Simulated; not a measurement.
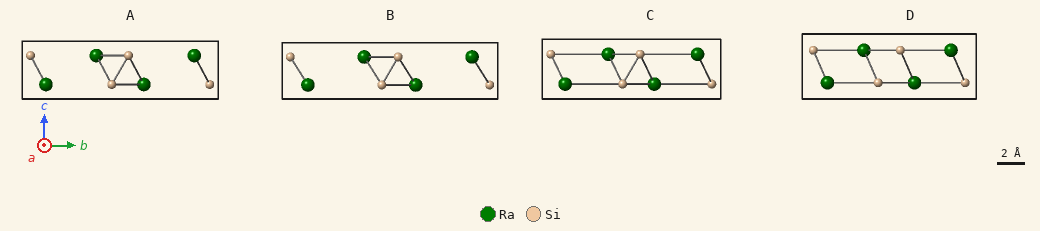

4 geometries from one relaxation of a crystal of RaSi (built on the CrB type) (coarse preliminary run), in shuffled order. Style: ball-and-stick. Shown: the conventional cell (2 times the calculation's cell), along the a axis. Lengths and directions refer to the drawn axes.

Method: DFT PBEsol, scalar-relativistic, plane waves, PAW. Set-up: plane-wave cutoff 600 eV; k-point mesh 4 × 4 × 4; occupations gaussian; smearing width 0.05 eV; no spin polarisation; cell relaxed at fixed volume; force threshold 0.04 eV/Å; at most 40 steps.

Q: Order the frames from highest to lowest energy.

A: D, C, A, B. They are steps 0, 3, 5, 10, at +0.663 eV per cell of the calculation, +0.157 eV per cell of the calculation, +37.8 meV per cell of the calculation relative to the last. The largest moves relative to the cell, 0.43 Å, are those of Si atoms. By element the largest moves are Si 0.43 Å, Ra 0.42 Å. The drawn cell changes at constant volume: a 4.977 → 4.656 Å (−6.4 %), b 13.151 → 16.291 Å (+23.9 %), c 4.904 → 4.231 Å (−13.7 %). Some distances before and after: Ra–Si 3.824 → 5.583 Å, Si–Si 2.974 → 2.447 Å, Ra–Si 3.710 → 3.462 Å, Ra–Si 3.653 → 3.417 Å. Near contacts open: Ra–Si (3.82 → 5.58 Å). Among the angles between lasting bonds that change: Si–Ra–Si 146.0° → 134.1°, Ra–Si–Ra 146.0° → 134.1°, Si–Ra–Si 84.3° → 76.5°. The space group stays Cmcm (No. 63). After 8 accepted moves (10 points after the start) the energy has fallen by 0.663 eV per cell of the calculation. Largest force component: 0.79 eV/Å at the start, 0.011 eV/Å at the end. Pressure: −4.92 GPa at the start and −0.75 GPa at the end. The line search rejected the trial step at point 8 of the run, counted from 0. The SCF was repeated once at an unchanged geometry on a basis and grid sized afresh for the cell, which shifted the energy by 0.6 meV per cell of the calculation at most. The run took about 6 core-minutes on a shared host.
